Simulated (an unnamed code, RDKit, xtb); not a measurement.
# C5H8O2S: ranking a sample of isomers, part 2 of 2

Which of a sample of isomers of C5H8O2S is the most stable in the gas at 298.15 K, and what are its properties? The sample is small against all isomers, and the most stable one of this formula need not be in it.

xtb, the unnamed code and PySCF; isolated molecules. Earlier steps stand in the parts before.

## Step 9: Last filter: a higher level

Each finalist gets a single point at CCSD(T)/def2-SVP + MP2/def2-TZVPP - MP2/def2-SVP.

c113a, CCSD(T)/def2-SVP:

Input file input.yaml:

```yaml
crystal:
  periodic: [false, false, false]
  atoms:
    - {symbol: C, position_ang: [-1.011151, 1.192445, 1.786813]}
    - {symbol: C, position_ang: [0.460359, 0.865641, 1.820646]}
    - {symbol: C, position_ang: [2.276446, 0.091662, 0.535030]}
    - {symbol: C, position_ang: [2.626172, -0.505889, -0.835946]}
    - {symbol: C, position_ang: [3.171650, -1.860667, -0.330422]}
    - {symbol: O, position_ang: [1.188123, 0.915940, 2.791898]}
    - {symbol: O, position_ang: [0.898563, 0.460117, 0.591187]}
    - {symbol: S, position_ang: [2.721989, -1.468063, 1.427929]}
    - {symbol: H, position_ang: [-1.590451, 0.251944, 1.686754]}
    - {symbol: H, position_ang: [-1.299012, 1.699290, 2.723831]}
    - {symbol: H, position_ang: [-1.255135, 1.821803, 0.909476]}
    - {symbol: H, position_ang: [2.888734, 0.944557, 0.890767]}
    - {symbol: H, position_ang: [1.702644, -0.616655, -1.436124]}
    - {symbol: H, position_ang: [3.348768, 0.098499, -1.419204]}
    - {symbol: H, position_ang: [4.264860, -1.989100, -0.454703]}
    - {symbol: H, position_ang: [2.659081, -2.759495, -0.726630]}
basis:
  gaussian:
    orbitals: def2-SVP
magnetization:
  spin_polarized: false
correlation:
  method: ccsd_t
  frozen_orbitals: {C: 1, S: 5, O: 1, H: 0}
```

Command:

```console
dft run input.yaml --threads 4 --pin off --max-ram 7830MiB --events-out events.jsonl --progress --plain --runs-dir runs
```

Log, cut to the lines that bear on the results:

```text
Warning: RAYON_NUM_THREADS=4 ignored (pool sized by the plan → 4); use --threads N
Functional definition: HF
  name "HF"
[...]
1568 factors; integrals over basis functions are off by at most 1.2e-3 eV
[...]
mean field -20159.61579082 eV, -740.8522156342 hartree, gradient 1.2e-6 eV, S^2 0.000000; 0 other end points of the search recorded, 0 dependent functions left out
12 core orbitals not correlated: weight in the atoms' cores, before any rotation towards them, 1.000 or more for the frozen orbitals, at most 0.000 for the correlated occupied ones
reference -20159.61579082 eV, -740.8522156342 hartree; 23, 23 occupied and 121, 121 virtual orbitals, 1568 factors
second order -31.98987894 eV of doubles, -0.00000000 eV of singles
cycle   1  -32.62962139 eV  change   -6.4e-1 eV  update   1.4e-1
[...]
cycle   9  -33.74681855 eV  change   -3.3e-5 eV  update   3.9e-5
perturbative correction -1.15488896 eV, -0.0424413866 hartree
Total energy: -20194.51749833 eV, -742.1348297280 hartree
```

Run time: 47 s. Hardware: 4 threads of Arm Neoverse V1, shared host; peak memory 1.6 GiB.

## Step 10: c113a at MP2/def2-TZVPP

Changes to input.yaml since step 9:

```diff
@@ -20,8 +20,4 @@
 basis:
-  gaussian:
-    orbitals: def2-SVP
-magnetization:
-  spin_polarized: false
-correlation:
-  method: ccsd_t
-  frozen_orbitals: {C: 1, S: 5, O: 1, H: 0}
+  gaussian: {orbitals: def2-TZVPP}
+total_charge: 0
+correlation: {method: mp2, frozen_orbitals: {C: 1, S: 5, O: 1, H: 0}}
```

Command:

```console
dft run input.yaml --threads 4 --pin off --max-ram 7830MiB --events-out events.jsonl --progress --plain --runs-dir runs
```

Log:

```text
Warning: RAYON_NUM_THREADS=4 ignored (pool sized by the plan → 4); use --threads N
[... 2 set-up lines as earlier in the session ...]
  exchange = exact_x
  correlation = 0
2244 factors; integrals over basis functions are off by at most 1.1e-3 eV
mean field evaluation 1: about -20168.1948 eV, gradient 4.8e1 eV
mean field evaluation 2: about -20168.6927 eV, gradient 4.9e1 eV
mean field evaluation 4: about -20174.0791 eV, gradient 6.5e0 eV
mean field evaluation 8: about -20174.2181 eV, gradient 6.4e-1 eV
mean field evaluation 16: about -20174.2206 eV, gradient 1.6e-6 eV
mean field -20174.22061806 eV, -741.3889331357 hartree, gradient 1.6e-6 eV, S^2 0.000000; 0 other end points of the search recorded, 0 dependent functions left out
12 core orbitals not correlated: weight in the atoms' cores, before any rotation towards them, 1.000 or more for the frozen orbitals, at most 0.000 for the correlated occupied ones
reference -20174.22061806 eV, -741.3889331357 hartree; 23, 23 occupied and 336, 336 virtual orbitals, 2244 factors
second order -39.93363007 eV of doubles, -0.00000000 eV of singles
Total energy: -20214.15424813 eV, -742.8564669729 hartree
```

Wall time 11 s (4 threads of Arm Neoverse V1, shared host); peak memory 1.4 GiB.

## Step 11: c864a at CCSD(T)/def2-SVP

Input file input.yaml:

```yaml
crystal:
  periodic: [false, false, false]
  atoms:
    - {symbol: C, position_ang: [-0.098890, 0.523865, 2.623354]}
    - {symbol: C, position_ang: [-0.165155, 0.497427, 0.270832]}
    - {symbol: C, position_ang: [0.138852, -0.348395, -0.964795]}
    - {symbol: C, position_ang: [-1.037582, -0.403547, -1.925213]}
    - {symbol: C, position_ang: [-1.341225, 0.872762, -2.647692]}
    - {symbol: O, position_ang: [0.139018, -0.183399, 1.396941]}
    - {symbol: O, position_ang: [-0.614263, 1.628977, 0.266634]}
    - {symbol: S, position_ang: [-1.906501, -1.783758, -2.111687]}
    - {symbol: H, position_ang: [0.509576, 1.449400, 2.668052]}
    - {symbol: H, position_ang: [0.188540, -0.168166, 3.434183]}
    - {symbol: H, position_ang: [-1.167178, 0.805129, 2.712154]}
    - {symbol: H, position_ang: [0.429434, -1.365066, -0.650275]}
    - {symbol: H, position_ang: [1.002377, 0.142327, -1.467443]}
    - {symbol: H, position_ang: [-0.475974, 1.158721, -3.286419]}
    - {symbol: H, position_ang: [-2.247483, 0.783197, -3.271607]}
    - {symbol: H, position_ang: [-1.448288, 1.692353, -1.903079]}
basis:
  gaussian:
    orbitals: def2-SVP
correlation:
  method: ccsd_t
  frozen_orbitals: {C: 1, S: 5, O: 1, H: 0}
```

Command:

```console
dft run input.yaml --threads 4 --pin off --max-ram 7830MiB --events-out events.jsonl --progress --plain --runs-dir runs
```

Log, cut to the lines that bear on the results:

```text
Warning: RAYON_NUM_THREADS=4 ignored (pool sized by the plan → 4); use --threads N
[... 2 set-up lines as earlier in the session ...]
[...]
1566 factors; integrals over basis functions are off by at most 1.6e-3 eV
[...]
mean field -20159.71383964 eV, -740.8558188621 hartree, gradient 1.3e-6 eV, S^2 0.000000; 0 other end points of the search recorded, 0 dependent functions left out; unrestricted orbitals would lower it
12 core orbitals not correlated: weight in the atoms' cores, before any rotation towards them, 1.000 or more for the frozen orbitals, at most 0.000 for the correlated occupied ones
reference -20159.71383964 eV, -740.8558188621 hartree; 23, 23 occupied and 121, 121 virtual orbitals, 1566 factors
second order -32.01020686 eV of doubles, -0.00000000 eV of singles
cycle   1  -32.53508972 eV  change   -5.2e-1 eV  update   1.5e-1
[...]
cycle  10  -33.73723828 eV  change   -4.0e-5 eV  update   3.7e-5
perturbative correction -1.20261347 eV, -0.0441952299 hartree
Total energy: -20194.65369139 eV, -742.1398347308 hartree
```

Wall time 49 s (4 threads of Arm Neoverse V1, shared host); peak memory 1.6 GiB.

For c864a the log finds that unrestricted Hartree-Fock orbitals lie lower, a sign to watch the closed-shell reference there.

## Step 12: The ranking

Energies in kcal/mol from c113a; G adds the thermal terms to the CCSD(T)/def2-SVP + MP2/def2-TZVPP - MP2/def2-SVP energy. The columns left of the relaxed level are at the tight-binding geometries.

| label | SMILES | spin | GFN2-xTB | HF/STO-3G | r2SCAN-D4/def2-SVP | PBE-D3(BJ)/def2-SVP | HF/def2-SVP | MP2/def2-SVP | CCSD(T)/def2-SVP + MP2/def2-TZVPP - MP2/def2-SVP | G | share at equilibrium | T1 |
| --- | --- | --- | --- | --- | --- | --- | --- | --- | --- | --- | --- | --- |
| c113a | CC(=O)O[C@@H]1CCS1 | singlet | 0.0 | 0.0 | 0.0 | 0.0 | 0.0 | 0.0 | 0.0 | 0.0 | 60.1 % | 0.013 |
| c864a | COC(=O)CC(C)=S | singlet | 5.6 | 32.6 | -1.8 | 0.1 | -2.3 | -2.7 | 1.3 | 0.3 | 37.8 % | 0.016 |
| c654a | C[C@H](S)C(=O)CC=O | singlet | 22.1 | 33.9 | 3.9 | 3.8 | 1.5 | 0.4 | 5.2 | 2.0 | 2.1 % | 0.015 |
| c119a | O=C1CCOC[C@@H]1S | singlet | 5.4 | 1.6 | 2.9 | 4.5 | 3.4 | 2.6 | 4.7 | 5.8 | < 0.1 % | 0.013 |

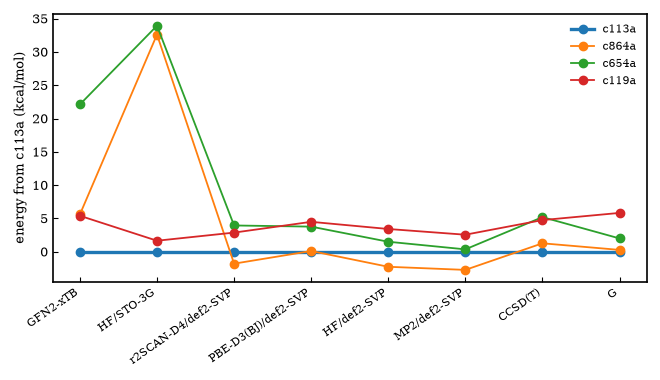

The finalists at each level, measured from c113a.

Lowest found: c113a, `CC(=O)O[C@@H]1CCS1`, a singlet. Bond lengths: C1–C2 1.508 Å, C3–C4 1.536 Å, C4–C5 1.545 Å, C2–O6 1.215 Å, C2–O7 1.367 Å, C3–O7 1.427 Å, C3–S8 1.852 Å, C5–S8 1.857 Å, C1–H9 1.109 Å, C1–H10 1.104 Å, C1–H11 1.107 Å, C3–H12 1.109 Å, C4–H13 1.107 Å, C4–H14 1.108 Å, C5–H15 1.108 Å, C5–H16 1.108 Å. Some angles: C1–C2–O6 126.4°, C1–C2–O7 110.9°, O6–C2–O7 122.6°, C3–C4–C5 97.4°, C4–C3–O7 110.8°, C4–C3–S8 92.7°, O7–C3–S8 115.5°, C4–C5–S8 92.2°, C2–O7–C3 114.9°, C3–S8–C5 77.3°.

```xyz
16

C    -1.0112    1.1924    1.7868
C     0.4604    0.8656    1.8206
C     2.2764    0.0917    0.5350
C     2.6262   -0.5059   -0.8359
C     3.1717   -1.8607   -0.3304
O     1.1881    0.9159    2.7919
O     0.8986    0.4601    0.5912
S     2.7220   -1.4681    1.4279
H    -1.5905    0.2519    1.6868
H    -1.2990    1.6993    2.7238
H    -1.2551    1.8218    0.9095
H     2.8887    0.9446    0.8908
H     1.7026   -0.6167   -1.4361
H     3.3488    0.0985   -1.4192
H     4.2649   -1.9891   -0.4547
H     2.6591   -2.7595   -0.7266
```

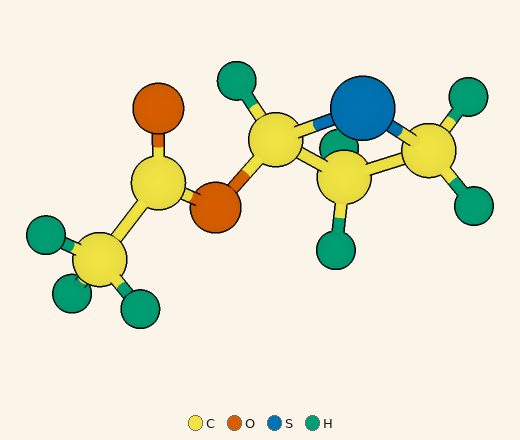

The lowest structure found, seen from a chosen angle (carbon yellow, oxygen orange, sulfur blue, hydrogen teal).

## Step 13: Outcome

The summary covers parts 1 to 2.

| quantity | value |
| --- | --- |
| lowest structure found | CC(=O)O[C@@H]1CCS1, singlet |
| next finalist | COC(=O)CC(C)=S, singlet, 0.3 kcal/mol higher in G |
| share at equilibrium, among the finalists | 60.1 % |
| funnel | 42 starts, 39 minima at GFN2-xTB, 14 screening runs, 5 relaxed, 4 ranked |

**Reading.** The search ends on `CC(=O)O[C@@H]1CCS1`. Its margin of 0.3 kcal/mol is inside the likely error of CCSD(T)/def2-SVP + MP2/def2-TZVPP - MP2/def2-SVP with harmonic terms (about 1.5 kcal/mol), so the order of the first two is not settled. GFN2-xTB, HF/STO-3G and PBE-D3(BJ)/def2-SVP already put its bonding pattern lowest among the structures in one piece; r2SCAN-D4/def2-SVP, HF/def2-SVP and MP2/def2-SVP favour the singlet COC(=O)CC(C)=S. 4 minima inside the window were never screened. Lowest found is not proven lowest: the search is finite, and each finalist counts with one conformer. Only 14 drawn patterns were tried, so whole families of isomers are missing, and the result ranks this sample alone. The lowest isomer need not be the one that is made and kept in a bottle, which depends on barriers.
